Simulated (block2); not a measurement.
**DMRG/ANO-RCC-MB run of GeClF (SMILES [F][Ge][Cl])**

Aim: the vertical singlet–triplet gap of GeClF at DMRG/ANO-RCC-MB, from 2 runs. 

The results are computed with block2 0.5.4.

3 further runs of the same task are left out: 3 set aside as unsound or not needed.

**1. Starting point**

GeClF: 3 atoms, total charge 0, spin state singlet. As SMILES, `[F][Ge][Cl]`. The shape is that of a PBE0-D4/def2-TZVP optimisation.

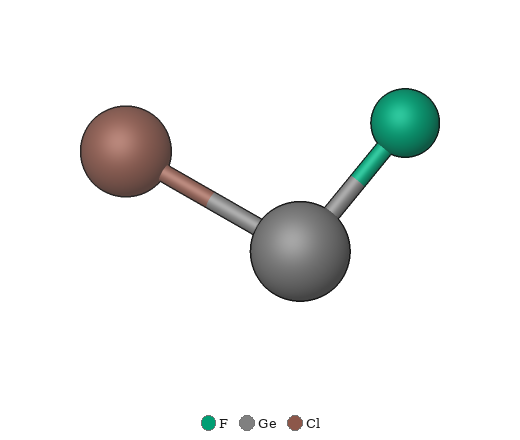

Viewed from a chosen angle; fluorine teal, germanium grey, chlorine brown.

**2. A single-point energy at DMRG/ANO-RCC-MB**

File make_fcidump.py:

```python
from pyscf import ao2mo, cc, dft, gto, mcscf, mp, scf
from pyscf.tools import fcidump

geom = """
F      0.20862576     2.68095445     0.38966153
Ge    -1.44148309     0.06727425    -0.77535463
Cl     1.21244828    -2.87068296     0.36093769
"""
mol = gto.M(
    atom=geom,
    basis="ano-rcc-mb",
    unit="bohr",
    charge=0,
    spin=0,
    verbose=3,
)
print("basis functions         : %d" % (mol.nao))
mf = scf.RHF(mol)
mf.conv_tol = 1e-10
mf.max_cycle = 200
mf.kernel()
if not mf.converged:
    mf = mf.newton().run(mf.mo_coeff, mf.mo_occ)
print(f"E(HF)                   : {mf.e_tot:.10f}")
ref = mf
pt = mp.MP2(ref, frozen=15).run()
mycc = cc.CCSD(ref, frozen=15)
mycc.max_cycle = 150
mycc.kernel()
print("MP2 total energy        : %.10f" % (pt.e_tot))
if mycc.converged:
    print("E(CCSD)                 : %.10f" % (mycc.e_tot))
    print("E(CCSD(T))              : %.10f" % (mycc.e_tot + mycc.ccsd_t()))
    print("T1                      : %.4f" % (mycc.get_t1_diagnostic()))
ks = dft.RKS(mol, xc="pbe0").set(conv_tol=1e-9, verbose=3).run()
if ks.converged:
    print(f"E(PBE0)                 : {ks.e_tot:.8f}")
ks = dft.RKS(mol, xc="pbe").set(conv_tol=1e-9, verbose=3).run()
if ks.converged:
    print("E(PBE)                  : %.8f" % (ks.e_tot))
ks = dft.RKS(mol, xc="r2scan").set(conv_tol=1e-9, verbose=3).run()
if ks.converged:
    print("E(r2SCAN)               : %.8f" % (ks.e_tot))
ks = dft.RKS(mol, xc="hse06").set(conv_tol=1e-9, verbose=3).run()
if ks.converged:
    print(f"E(HSE06)                : {ks.e_tot:.8f}")
occ_no, mo = mcscf.addons.make_natural_orbitals(mp.MP2(mf, frozen=15).run())
mf.mo_coeff = mo
cas = mcscf.CASCI(mf, 17, 28)
h1, ecore = cas.get_h1eff()
fcidump.from_integrals("FCIDUMP", h1, cas.get_h2eff(), 17, 28, nuc=ecore, ms=0)
ci = mcscf.CASCI(mf, 17, (14, 14))
ci.fix_spin_(ss=0)
ci.fcisolver.conv_tol = 1e-10
ci.fcisolver.max_cycle = 200
ci.kernel()
print(f"FCI energy              : {ci.e_tot:.10f}")
```

File input.conf:

```
sym c1
orbitals FCIDUMP
nelec 28
spin 0
irrep 1
occ 2 2 2 2 2 2 2 2 2 2 2 2 2 2 0 0 0
cbias 0.2
schedule
0 75 1E-09 1E-04
4 112 1E-09 1E-04
8 150 1E-09 1E-05
11 150 1E-10 0.0
end
maxiter 17
sweep_tol 1E-07
noreorder
mem 1g
num_thrds 1
prefix ./tmp
outputlevel 2
onepdm
```

The run is started by

```bash
$ python make_fcidump.py && block2main input.conf
```

Log:

```text
$ python make_fcidump.py
basis functions         : 32
converged SCF energy = -2620.61335624542
E(HF)                   : -2620.6133562454
E(RMP2) = -2620.66196663847  E_corr = -0.0486103930570745
E(SCS-RMP2) = -2620.66339332704  E_corr = -0.0500370816266304
E(CCSD) = -2620.67188793765  E_corr = -0.05853169223330476
MP2 total energy        : -2620.6619666385
E(CCSD)                 : -2620.6718879377
CCSD(T) correction = -0.00587679563863244
E(CCSD(T))              : -2620.6777647333
T1                      : 0.0147
converged SCF energy = -2622.9490035408
E(PBE0)                 : -2622.94900354
converged SCF energy = -2622.89864359641
E(PBE)                  : -2622.89864360
converged SCF energy = -2623.36693807328
E(r2SCAN)               : -2623.36693807
converged SCF energy = -2622.98138819539
E(HSE06)                : -2622.98138820
E(RMP2) = -2620.66196663847  E_corr = -0.0486103930570745
E(SCS-RMP2) = -2620.66339332704  E_corr = -0.0500370816266304
CASCI E = -2620.67850794649  E(CI) = -195.347617050134  S^2 = 0.0000000
FCI energy              : -2620.6785079465

$ block2main input.conf

[... 78 lines left out ...]
 --> Site =   10-  11 .. Mmps =   75 Ndav =  59 E =  -2619.8197845424 Error = 8.59e-06 FLOPS = 3.95e+09 Tdav = 0.70 T = 0.74
[... 50 lines left out ...]
 --> Site =   11-  12 .. Mmps =   75 Ndav =  10 E =  -2620.6783031099 Error = 9.69e-06 FLOPS = 7.20e+09 Tdav = 0.05 T = 0.09
[... 50 lines left out ...]
 --> Site =   12-  13 .. Mmps =  112 Ndav =   8 E =  -2620.6784779862 Error = 3.85e-07 FLOPS = 5.07e+09 Tdav = 0.06 T = 0.11
[... 50 lines left out ...]
 --> Site =   13-  14 .. Mmps =  112 Ndav =   1 E =  -2620.6784923782 Error = 1.08e-07 FLOPS = 2.43e+09 Tdav = 0.00 T = 0.03
[... 50 lines left out ...]
 --> Site =   14-  15 .. Mmps =   60 Ndav =   1 E =  -2620.6785005484 Error = 1.55e-14 FLOPS = 1.84e+09 Tdav = 0.00 T = 0.02
[... 50 lines left out ...]
 --> Site =   15-  16 .. Mmps =   12 Ndav =   1 E =  -2620.6785055721 Error = 5.43e-18 FLOPS = 8.32e+08 Tdav = 0.00 T = 0.01
[... 59 lines left out ...]
 <-- Site =   15-  16 .. Mmps =    3 Ndav =   1 E =  -2620.6785059998 Error = 0.00e+00 FLOPS = 4.45e+07 Tdav = 0.00 T = 0.00
[... 77 lines left out ...]
 --> Site =   10-  11 .. Nterms =           13 Error =  0.000000000000/ 0.000000000000 FLOPS = 5.40e+09 Tmult = 0.00 T = 0.01
 --> Site =   11-  12 .. Nterms =           11 Error =  0.000000000000/ 0.000000000000 FLOPS = 5.26e+09 Tmult = 0.00 T = 0.01
 --> Site =   12-  13 .. Nterms =            9 Error =  0.000000000000/ 0.000000000000 FLOPS = 4.51e+09 Tmult = 0.00 T = 0.01
 --> Site =   13-  14 .. Nterms =            7 Error =  0.000000000000/ 0.000000000000 FLOPS = 2.06e+09 Tmult = 0.00 T = 0.01
 --> Site =   14-  15 .. Nterms =            5 Error =  0.000000000000/ 0.000000000000 FLOPS = 8.42e+08 Tmult = 0.00 T = 0.01
 --> Site =   15-  16 .. Nterms =            4 Error =  0.000000000000/ 0.000000000000 FLOPS = 3.45e+07 Tmult = 0.00 T = 0.00
[... 7 lines left out ...]
NPDM Sorting | Nsites =    17 | Nmaxops =  2 | DotSite = 2 | SymbolFree = T | Compressed = T | LowMem = F | Mem = 2.26 KB
 Site =     0 ..  T = 0.000
 Site =     1 ..  T = 0.000
 Site =     2 ..  T = 0.000
 Site =     3 ..  T = 0.000
 Site =     4 ..  T = 0.000
 Site =     5 ..  T = 0.000
 Site =     6 ..  T = 0.000
 Site =     7 ..  T = 0.000
 Site =     8 ..  T = 0.000
 Site =     9 ..  T = 0.000
 Site =    10 ..  T = 0.000
 Site =    11 ..  T = 0.000
 Site =    12 ..  T = 0.000
 Site =    13 ..  T = 0.000
 Site =    14 ..  T = 0.000
 Site =    15 ..  T = 0.000
Ttotal =      0.001

DMRG OCC =   2.000 2.000 2.000 2.000 2.000 2.000 2.000 1.997 1.992 1.984 1.985 1.974 1.971 1.945 0.067 0.045 0.042
```

Wall time 1.7 min (1 thread of Intel Xeon Platinum 8375C at 2.90GHz (Ice Lake), shared host); peak memory 0.28 GiB.

**3. The triplet: a single-point energy at DMRG/ANO-RCC-MB**

File prepare.py:

```python
from pyscf import ao2mo, cc, dft, gto, mcscf, mp, scf
from pyscf.tools import fcidump

mol = gto.M(atom="""
F      0.110400     1.418700     0.206200
Ge    -0.762800     0.035600    -0.410300
Cl     0.641600    -1.519100     0.191000
""", basis="ano-rcc-mb", charge=0, spin=2, verbose=3, max_memory=2000)
print("nao                            = %d" % (mol.nao))
mf = scf.ROHF(mol)
mf.conv_tol = 1e-10
mf.max_cycle = 200
mf.kernel()
if not mf.converged:
    mf = mf.newton().run(mf.mo_coeff, mf.mo_occ)
print(f"SCF energy                     = {mf.e_tot:.10f}")
ref = scf.UHF(mol).run(mf.make_rdm1(), conv_tol=1e-10)
pt = mp.MP2(ref, frozen=15).run()
mycc = cc.CCSD(ref, frozen=15)
mycc.max_cycle = 150
mycc.kernel()
print(f"E(MP2)                         = {pt.e_tot:.10f}")
if mycc.converged:
    print("E(CCSD)                        = %.10f" % (mycc.e_tot))
    print("E(CCSD(T))                     = %.10f" % (mycc.e_tot + mycc.ccsd_t()))
ks = dft.UKS(mol, xc="pbe0").set(conv_tol=1e-9, verbose=3).run(mf.make_rdm1())
if ks.converged:
    print(f"E(PBE0)                        = {ks.e_tot:.8f}")
ks = dft.UKS(mol, xc="pbe").set(conv_tol=1e-9, verbose=3).run(mf.make_rdm1())
if ks.converged:
    print(f"E(PBE)                         = {ks.e_tot:.8f}")
ks = dft.UKS(mol, xc="r2scan").set(conv_tol=1e-9, verbose=3).run(mf.make_rdm1())
if ks.converged:
    print(f"E(r2SCAN)                      = {ks.e_tot:.8f}")
ks = dft.UKS(mol, xc="hse06").set(conv_tol=1e-9, verbose=3).run(mf.make_rdm1())
if ks.converged:
    print(f"E(HSE06)                       = {ks.e_tot:.8f}")
occ_no, mo = mcscf.addons.make_natural_orbitals(mp.MP2(mf.to_uhf(), frozen=15).run())
mf.mo_coeff = mo
cas = mcscf.CASCI(mf, 17, 28)
h1, ecore = cas.get_h1eff()
fcidump.from_integrals("FCIDUMP", h1, cas.get_h2eff(), 17, 28, nuc=ecore, ms=2)
ci = mcscf.CASCI(mf, 17, (15, 13))
ci.fix_spin_(ss=2)
ci.fcisolver.conv_tol = 1e-10
ci.fcisolver.max_cycle = 200
ci.kernel()
print(f"E(FCI)                         = {ci.e_tot:.10f}")
```

File dmrg.conf:

```
sym c1
orbitals FCIDUMP
nelec 28
spin 2
irrep 1
occ 2 2 2 2 2 2 2 2 2 2 2 2 2 1 1 0 0
cbias 0.2
schedule
0 18 1E-07 1E-03
4 37 1E-07 1E-04
6 75 1E-07 1E-04
10 150 1E-07 1E-05
14 150 1E-08 0.0
end
maxiter 20
sweep_tol 1E-06
gaopt default
mem 1g
num_thrds 1
prefix ./tmp
outputlevel 1
```

The run is started by

```bash
$ python prepare.py && block2main dmrg.conf
```

Log:

```text
$ python prepare.py
nao                            = 32
converged SCF energy = -2620.52905444049
SCF energy                     = -2620.5290544405
converged SCF energy = -2620.53044665514  <S^2> = 2.0092716  2S+1 = 3.0061747
E(UMP2) = -2620.56610154428  E_corr = -0.0356548891421632
E(SCS-UMP2) = -2620.56688250702  E_corr = -0.0364358518822276
E(UCCSD) = -2620.577717038425  E_corr = -0.04727038328625244
E(MP2)                         = -2620.5661015443
E(CCSD)                        = -2620.5777170384
UCCSD(T) correction = -0.00324040730280905
E(CCSD(T))                     = -2620.5809574457

WARN: HOMO -0.226760942849469 >= LUMO -0.238223073522734

WARN: HOMO -0.210130754410297 >= LUMO -0.236635839993937

WARN: HOMO -0.216825773386163 >= LUMO -0.23604253859128

WARN: HOMO -0.218229034205349 >= LUMO -0.236600690802916

WARN: HOMO -0.217197554117795 >= LUMO -0.236045098254152

WARN: HOMO -0.216975405729364 >= LUMO -0.235928596050561

WARN: HOMO -0.216984691964786 >= LUMO -0.235937201061422

WARN: HOMO -0.216984392966454 >= LUMO -0.235935703932452

WARN: HOMO -0.216984683404792 >= LUMO -0.235935964632408

WARN: HOMO -0.216984576220246 >= LUMO -0.235935843571168

converged SCF energy = -2622.84607177886  <S^2> = 2.0027298  2S+1 = 3.0018193
E(PBE0)                        = -2622.84607178

[... 2 lines left out ...]
WARN: HOMO -0.134231526876778 >= LUMO -0.2497148055349
[... 5 lines left out ...]
WARN: HOMO -0.167999195199928 >= LUMO -0.266252812688887
[... 5 lines left out ...]
WARN: HOMO -0.169633183476059 >= LUMO -0.266972435439228
[... 5 lines left out ...]
WARN: HOMO -0.169635302479848 >= LUMO -0.266972306579245
[... 6 lines left out ...]
WARN: HOMO -0.169530360849113 >= LUMO -0.26011098863107
[... 5 lines left out ...]
WARN: HOMO -0.186432623240711 >= LUMO -0.261379950416884
[... 5 lines left out ...]
WARN: HOMO -0.186455170326599 >= LUMO -0.26111567646477
[... 5 lines left out ...]
converged SCF energy = -2623.26475895264  <S^2> = 2.001747  2S+1 = 3.0011644
[... 6 lines left out ...]
WARN: HOMO -0.2004814277536 >= LUMO -0.251155074089167
[... 5 lines left out ...]
WARN: HOMO -0.201106122238718 >= LUMO -0.251300125189696
[... 5 lines left out ...]
WARN: HOMO -0.201108687050861 >= LUMO -0.251313802361669
[... 45 lines left out ...]
integral sym error =            0
[... 33 lines left out ...]
Sweep =    6 | Direction =  forward | Bond dimension =   75 | Noise =  1.00e-04 | Dav threshold =  1.00e-07
Time elapsed =      4.875 | E =   -2620.5814090765 | DE = -2.14e-03 | DW = 1.05856e-05

Sweep =    7 | Direction = backward | Bond dimension =   75 | Noise =  1.00e-04 | Dav threshold =  1.00e-07
Time elapsed =      6.137 | E =   -2620.5817526934 | DE = -3.44e-04 | DW = 4.32248e-05

Sweep =    8 | Direction =  forward | Bond dimension =   75 | Noise =  1.00e-04 | Dav threshold =  1.00e-07
Time elapsed =      7.214 | E =   -2620.5818114858 | DE = -5.88e-05 | DW = 2.42586e-05

Sweep =    9 | Direction = backward | Bond dimension =   75 | Noise =  1.00e-04 | Dav threshold =  1.00e-07
Time elapsed =      8.223 | E =   -2620.5818177972 | DE = -6.31e-06 | DW = 4.90279e-05

Sweep =   10 | Direction =  forward | Bond dimension =  150 | Noise =  1.00e-05 | Dav threshold =  1.00e-07
Time elapsed =     10.282 | E =   -2620.5818708697 | DE = -5.31e-05 | DW = 3.01027e-07

Sweep =   11 | Direction = backward | Bond dimension =  150 | Noise =  1.00e-05 | Dav threshold =  1.00e-07
Time elapsed =     13.229 | E =   -2620.5818759181 | DE = -5.05e-06 | DW = 1.15754e-06

Sweep =   12 | Direction =  forward | Bond dimension =  150 | Noise =  1.00e-05 | Dav threshold =  1.00e-07
Time elapsed =     16.603 | E =   -2620.5818799866 | DE = -4.07e-06 | DW = 3.66188e-07

Sweep =   13 | Direction = backward | Bond dimension =  150 | Noise =  1.00e-05 | Dav threshold =  1.00e-07
Time elapsed =     19.163 | E =   -2620.5818799654 | DE = 2.12e-08 | DW = 1.17202e-06

Sweep =   14 | Direction =  forward | Bond dimension =  150 | Noise =  0.00e+00 | Dav threshold =  1.00e-08
Time elapsed =     21.665 | E =   -2620.5818801408 | DE = -1.75e-07 | DW = 2.50725e-07

Final canonical form =  LLLLLLLLLLLLLLLLC 15
DMRG Energy = -2620.581880140750400
```

Wall time 1.9 min (1 thread of Intel Xeon Platinum 8375C at 2.90GHz (Ice Lake), shared host); peak memory 0.29 GiB.

**4. Outcome**

At DMRG/ANO-RCC-MB, 15 core orbitals frozen:

| quantity | value |
| --- | --- |
| run 1, DMRG/ANO-RCC-MB: total energy | -2620.67851 Eh |
| run 1, DMRG/ANO-RCC-MB: T1 diagnostic of the CCSD step | 0.015 |
| triplet: total energy | -2620.58188 Eh |
| vertical energy of the triplet above the singlet | 2.629 eV |

**Reading.** At this shape the triplet lies 2.63 eV (61 kcal/mol) above the singlet. In a minimal basis such a difference can be off by several eV, whatever the method. The basis (run 1, DMRG/ANO-RCC-MB) was made for a relativistic Hamiltonian, but the run is non-relativistic. The basis (triplet) was made for a relativistic Hamiltonian, but the run is non-relativistic.
